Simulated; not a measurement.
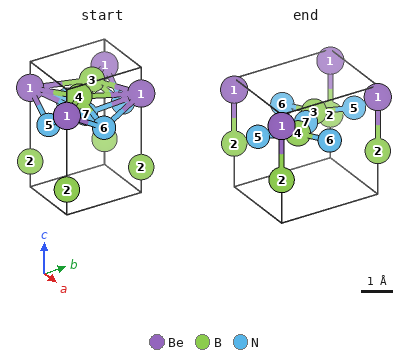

The structure of a crystal of BeB$_{3}$N$_{3}$ (a generated structure, set up in P6mm) (coarse preliminary run) before (left) and after (right) a relaxation, at one scale.

Style: ball-and-stick. Shown: the cell of the calculation, slightly off an axis.

Level of theory: DFT PBE, scalar-relativistic, plane waves, PAW. Settings: plane-wave cutoff 420 eV; k-point mesh 6 × 6 × 4; occupations gaussian; smearing width 0.1 eV; no spin polarisation; cell and atoms relaxed; force threshold 0.04 eV/Å; at most 70 steps.

Question: Describe what moved and what it gained.

Answer: Over 14 accepted moves (16 points after the start) the energy falls by 2011 meV per atom. The largest force component goes from 4 to 0.0085 eV/Å. Pressure: 75.27 GPa at the start and 0.01 GPa at the end. At 2 points the geometry stayed and the basis and grid were re-selected for the new cell (energy shift of 145 meV per atom at most each time). The largest move relative to the cell is that of B2, 0.73 Å along +c. By element the largest moves are B 0.73 Å, Be 0.39 Å, N 0.08 Å. The volume changes by +44.9 %, with a = b 3.764 → 4.868 Å (+29.3 %), c 4.316 → 3.739 Å (−13.4 %). Some distances before and after: Be1–B3 2.175 → 2.984 Å, Be1–B2 2.538 → 1.859 Å, B3–B4 2.173 → 2.811 Å, Be1–N5 2.042 → 2.630 Å. New near contacts form: Be1–B2 (2.54 → 1.86 Å). Near contacts open: Be1–B3 (2.17 → 2.98 Å), Be1–B4 (2.17 → 2.98 Å). Among the angles between lasting bonds that change: B3–N6–B4 101.8° → 179.6°, N5–B3–N6 84.5° → 120.0°. The space group stays P6mm (No. 183).

The PBE cell relaxation behind this (7 atoms in its input) took 29 s of wall time on one thread of Intel Xeon 6975P-C (Granite Rapids), with a peak memory of 0.5 GiB. The command was `dft run input.yaml --threads 1 --pin off --max-ram 2048MiB --backend cpu --events-out ev --progress --plain --runs-dir out`. The host was shared, and the program was a development build.
